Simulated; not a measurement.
# States layer by layer in alpha-Ga₂S₃ ferroelectric layer monolayer

The density of states of alpha-Ga₂S₃ ferroelectric layer monolayer, projected onto the atoms of each layer (PBE-D3(BJ), 48 × 48 k-points in the plane). Symbols along the top name the layers, the dashed line is the valence edge. The brightest or darkest 1 % of values share one colour.

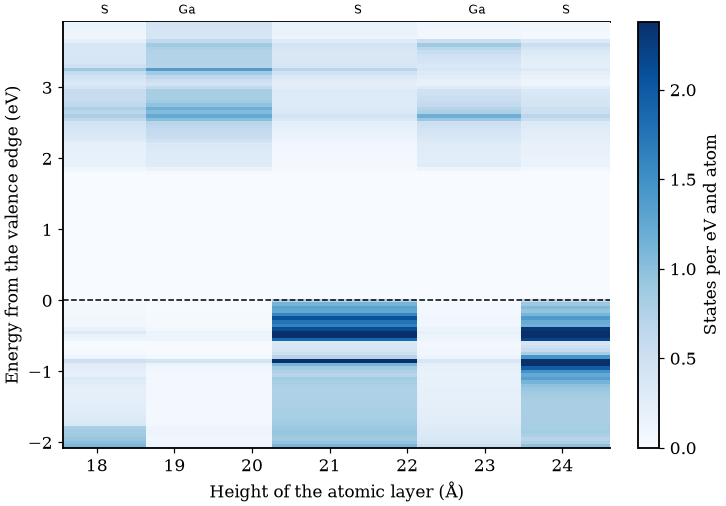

On this mesh of k-points the gap is 1.77 eV, and no layer has states in it. In the top 1 eV of the valence band the S layer at 24.0 Å has the most states per atom (1.83 per eV), in the lowest 1 eV of the conduction band the Ga layer at 19.2 Å (0.54). The sheet is a model: the run doesn't tell whether it can be made.

Values given without a source come from calculations.

Run time: 2.1 min on 4 threads of Arm Neoverse V1, shared host (SCF, bands and DOS, PBE-D3(BJ), Ga2S3, 5 atoms, k-mesh 48×48×1, cutoff 420 eV).
